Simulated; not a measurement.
**CH$_{3}$FGaO (SMILES C[O][Ga][F]) (doublet): density, localisation and related maps**

Input file:

```
crystal:
  periodic: [false, false, false]
  atoms:
    - {symbol: C, position_ang: [1.490000, -0.155376, -1.827119]}
    - {symbol: F, position_ang: [3.623369, -2.060832, -3.435306]}
    - {symbol: Ga, position_ang: [2.193911, -2.741733, -2.621780]}
    - {symbol: O, position_ang: [1.116557, -1.535929, -1.777007]}
    - {symbol: H, position_ang: [2.416442, 0.017295, -2.388632]}
    - {symbol: H, position_ang: [0.683085, 0.416190, -2.302436]}
    - {symbol: H, position_ang: [1.629211, 0.214480, -0.803631]}
basis:
  gaussian: {orbitals: def2-TZVPD}
output: {forces: true, orbitals: {seedname: orbitals}}
magnetization: {spin_polarized: true, initial_magnetization: 1}
hamiltonian: {xc: pbe0}
```

Run with:

```sh
dft run input.yaml --threads 1 --pin off --max-ram 2610MiB --events-out events.jsonl --progress --plain --runs-dir runs
```

Geometry: B3LYP/6-31G*.

Theory: isolated molecule in a Gaussian basis; Kohn-Sham density functional theory, functional PBE0.

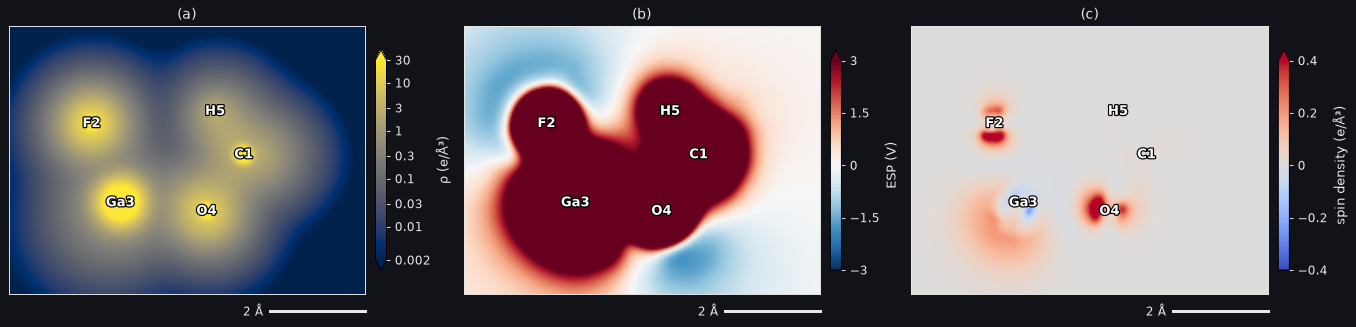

Figure 1. (a) total electron density; (b) molecular electrostatic potential; (c) spin density (α minus β) on the plane of atoms C1, O4 and Ga3.

> What does the map show?

Atoms in the plane: C, F, Ga, O and H.
C–O (1.43 Å): the density is about 1.9 e/Å³ at the midpoint, with its minimum of 1.7 e/Å³ about 0.5 Å from C.
Ga–F (1.78 Å): ρ at the midpoint is about 0.84 e/Å³.
Ga–O (1.82 Å): ρ at the midpoint is about 0.85 e/Å³.
C–H (1.10 Å): ρ at the midpoint is about 2.1 e/Å³.
The unpaired spin (1 electron) lies mostly on Ga3 (about 0.8), O4 (about 0.1) and F2 (about 0.1), in electrons by Hirshfeld's partition.
In this plane, outside the dense part of the molecule, the potential is most negative (−1.8 V) near O4.

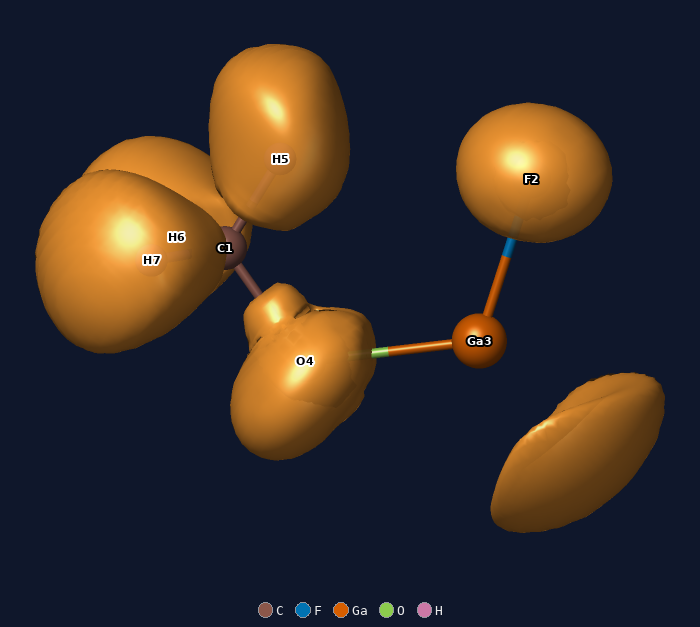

Figure 2. Isosurface of the electron localisation function at 0.75 (orange), seen at a tilt. Only the valence region is drawn (cores and ρ < 0.01 e/Å³ removed).

> What do the ELF domains correspond to?

The surface consists of three regions around hydrogen nuclei, one region on O in which the atom's valence shell and bonds are merged, one lobe on Ga, pointing away from the bonds (non-bonding electrons) and one region wrapped around F (its valence shell). Along the contacts the grid gives the following. C–O (1.43 Å): the ELF peaks at about 0.90 between the atoms: a polar covalent bond. Ga–F (1.78 Å): the ELF peaks at about 0.80 in the valence shell of F, 0.5 Å from its nucleus, and is about 0.15 at the midpoint.

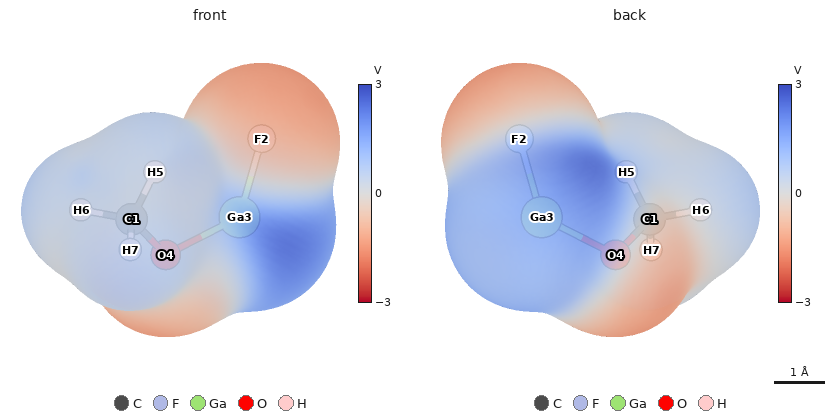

Figure 3. The electrostatic potential painted on the density surface at 0.002 e/bohr³, seen from the front and from behind; red is negative and blue positive.

> Where is the surface potential most negative and most positive?

The most negative region (about −1.4 V, or −32 kcal/mol for a unit charge) lies over F2 and O4, the most positive (about +2.4 V, or +55 kcal/mol for a unit charge) over Ga3.

> What dipole moment does the calculation give?

Its dipole moment is 1.07 D.

The run behind this (7 atoms in its input) needed 13 s (wall time) on one thread of Intel Xeon Platinum 8375C (Ice Lake). The host was shared, and the program was a development build.
